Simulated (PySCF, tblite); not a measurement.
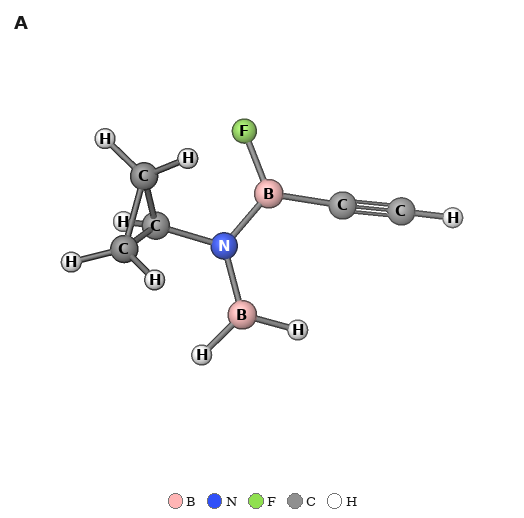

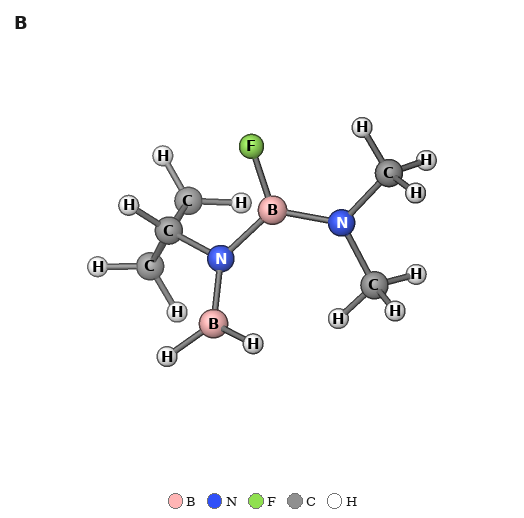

Two related species, optimised with GFN2-xTB; properties computed with PySCF 2.14.0. Both: charge 0, singlet.

**Identify both.**

A is C5H8B2FN (BN(B(F)C#C)C1CC1), B is C5H13B2FN2 (BN(B(F)N(C)C)C1CC1).

Compare them. With PBE0/pcSseg-1: dipole moment (D), HOMO–LUMO gap (eV), HOMO energy (Kohn–Sham orbital) (eV), shielding of F (ppm), Hirshfeld charge of F (e), IAO charge of F (e). With GFN2-xTB: mean F–B length (Å).

```
                            quantity      A      B
                   dipole moment (D)   0.63   1.77
                  HOMO–LUMO gap (eV)   6.77   6.90
HOMO energy (Kohn–Sham orbital) (eV)  −8.09  −7.06
                shielding of F (ppm)  240.0  299.9
           Hirshfeld charge of F (e)  −0.13  −0.15
                 IAO charge of F (e)  −0.31  −0.35
                 mean F–B length (Å)  1.334  1.351
```

Each is one conformer, and GFN2-xTB frequency runs at these geometries show minima.

The geometry is semi-empirical. Around B such bond lengths and angles can be off by a tenth of an ångström or more and by several degrees, and values that hang on the shape move with them.

Wall-clock times with 17 to 23 atoms in the input: PBE0/pcSseg-1 NMR shielding in PySCF (2 runs), 75 s to 1.7 min each. They ran on one thread of Arm Neoverse N1. Each time covers all that its run computed. The hosts were shared, so the times are rough.
